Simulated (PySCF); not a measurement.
# CaH (SMILES [CaH]): levels of theory compared

Aim: a comparison of 6 runs (UHF/STO-3G, UHF/3-21G, UB3LYP/6-31G*, U-wB97M-V/def2-TZVPP, UB2PLYP/def2-TZVPP, USCS-MP2/def2-TZVPP) of CaH. The job is set up through a Python script.

Program for the calculation: PySCF 2.14.0.

2 further runs of the same task are left out: 2 set aside as unsound or not needed. Runs told in other sessions of the task aren't counted.

**1. Starting point**

CaH: 2 atoms, total charge 0, spin state doublet. SMILES: `[CaH]`. Geometry: a GFN2-xTB relaxation, a rough one for these elements and not checked as a minimum.

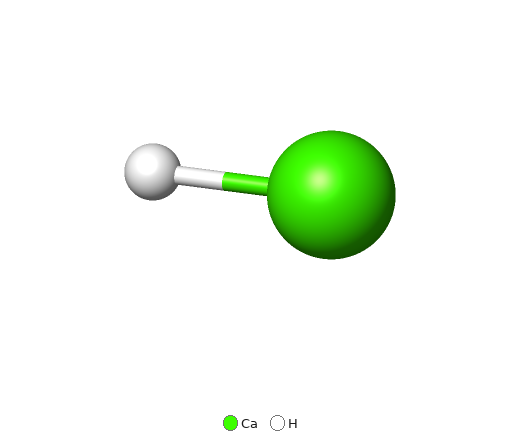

Viewed from a chosen angle; calcium green, hydrogen white.

**2. A single-point energy at UHF/STO-3G (run 1)**

job.py

```python
from pyscf import gto, scf

molecule = gto.M(
    atom='''
Ca     0.000000     0.000000     0.000000
H      0.000000     0.000000     2.029880
''',
    spin=1,
    charge=0,
    basis='sto-3g',
    verbose=3,
    max_memory=1860,
)

calc0 = scf.UHF(molecule)
calc0.conv_tol = 1e-10
calc0.kernel()
if not calc0.converged:
    calc0 = calc0.newton().run(calc0.mo_coeff, calc0.mo_occ)

e_final = calc0.e_tot
print('E = %.10f Eh' % e_final)
```

Launch:

```console
$ OMP_NUM_THREADS=1 python job.py
```

The program printed:

```text
converged SCF energy = -670.486212408965  <S^2> = 0.79269839  2S+1 = 2.0422521
E = -670.4862124090 Eh
```

Run time: 0.52 s. Hardware: 1 thread of Arm Neoverse V2, shared host; peak memory 0.099 GiB.

**3. The energy at UHF/3-21G (run 2)**

job.py

```python
from pyscf import gto, scf

mol = gto.Mole()
mol.atom = 'Ca 0.000000 0.000000 0.000000; H 0.000000 0.000000 2.029880'
mol.spin = 1
mol.verbose = 3
mol.basis = '3-21g'
mol.max_memory = 1860
mol.build()

myscf = scf.UHF(mol)
myscf.conv_tol = 1e-10
myscf.kernel()
if not myscf.converged:
    myscf = myscf.newton().run(myscf.mo_coeff, myscf.mo_occ)

e_final = myscf.e_tot
print(f'total energy: {e_final:.8f} hartree')
```

Launch:

```console
$ OMP_NUM_THREADS=1 python job.py
```

The program printed:

```text
converged SCF energy = -673.937829532759  <S^2> = 0.76062008  2S+1 = 2.010592
total energy: -673.93782953 hartree
```

It took 0.52 s on 1 thread of Arm Neoverse V2, shared host; peak memory 0.1 GiB.

**4. A single-point energy at UB3LYP/6-31G(d) (spherical functions) (run 3)**

run.py

```python
from pyscf import gto, dft

mol = gto.M(
    atom=[
    ('Ca', (0.000000, 0.000000, 0.000000)),
    ('H', (0.000000, 0.000000, 2.029880)),
],
    verbose=3,
    basis='6-31g*',
    spin=1,
    max_memory=1860,
)

mf = dft.UKS(mol, xc='b3lyp')
mf.conv_tol = 1e-10
mf.grids.level = 5
mf.kernel()
if not mf.converged:
    mf = mf.newton().run(mf.mo_coeff, mf.mo_occ)

e_final = mf.e_tot
print(f'total energy: {e_final:.8f} hartree')
```

Launch:

```console
$ OMP_NUM_THREADS=1 python run.py
```

The program printed:

```text
converged SCF energy = -678.091429160999  <S^2> = 0.75399171  2S+1 = 2.0039877
total energy: -678.09142916 hartree
```

It took 2.1 s on 1 thread of Arm Neoverse V2, shared host; peak memory 0.19 GiB.

Runs 4 to 5 aren't shown in full; the table further down has their settings and results.

**5. The energy at USCS-MP2/def2-TZVPP (run 6)**

input.py

```python
from pyscf import gto, scf, mp

system = gto.M(
    atom=[
    ('Ca', (0.000000, 0.000000, 0.000000)),
    ('H', (0.000000, 0.000000, 2.029880)),
],
    spin=1,
    max_memory=1860,
    basis='def2-tzvpp',
    verbose=3,
    charge=0,
)

mf = scf.UHF(system)
mf.conv_tol = 1e-10
mf.kernel()
if not mf.converged:
    mf = mf.newton().run(mf.mo_coeff, mf.mo_occ)

pt = mp.MP2(mf, frozen=5).run()
etot = mf.e_tot + 1.2 * pt.e_corr_os + pt.e_corr_ss / 3
print('E(%s) = %.9f' % ('SCS-MP2', etot))
```

Launch:

```console
$ OMP_NUM_THREADS=1 python input.py
```

The program printed:

```text
converged SCF energy = -677.300832173994  <S^2> = 0.75344233  2S+1 = 2.0034394
E(UMP2) = -677.503978511301  E_corr = -0.203146337307086
E(SCS-UMP2) = -677.499041187929  E_corr = -0.19820901393562
E(SCS-MP2) = -677.499041188
```

Run time: 0.85 s. Hardware: 1 thread of Arm Neoverse V2, shared host; peak memory 0.12 GiB.

**6. The series**

```
run                                level  integration grid  nlc grid  energy (Eh)  dipole moment (D) of the reference  HOMO energy (eV)  LUMO energy (eV)  wall time
  1                           UHF/STO-3G                 –         –  -670.486212                                1.68             -4.26              4.14     0.52 s
  2                            UHF/3-21G                 –         –  -673.937830                                2.27             -5.74              0.34     0.52 s
  3  UB3LYP/6-31G* (spherical functions)                 5         –  -678.091429                                2.21             -3.98             -2.26      2.1 s
  4                 U-wB97M-V/def2-TZVPP                 5         1  -678.088288                                2.79             -5.46             -0.57       14 s
  5                   UB2PLYP/def2-TZVPP                 5         –  -677.974544                                2.63             -4.59             -1.20      4.2 s
  6                  USCS-MP2/def2-TZVPP                 –         –  -677.499041                                2.24             -5.62              0.30     0.85 s
```

**7. Outcome**

| quantity | value |
| --- | --- |
| run 6: total energy | -677.49904 Eh |
| run 6: dipole moment (Hartree–Fock density) | 2.24 D |
| run 6: HOMO energy (Hartree–Fock orbitals) (highest over α and β) | -5.62 eV |
| run 6: LUMO energy (Hartree–Fock orbitals) (lowest over α and β) | 0.30 eV |
| run 6: correlation energy (5 core orbitals frozen) | -198.2 mEh |
| run 6: ⟨S²⟩ of the reference determinant | 0.753 |

Over runs 1, 2, 3, 4, 5 the dipole moment (its size) runs from 1.68 D (UHF/STO-3G) to 2.79 D (U-wB97M-V/def2-TZVPP). The two ends differ in method and basis. Totals of different functionals can't be ranked against each other. In run 1 the basis is minimal, so the values are rough. All runs together took 22 s, the longest 14 s.
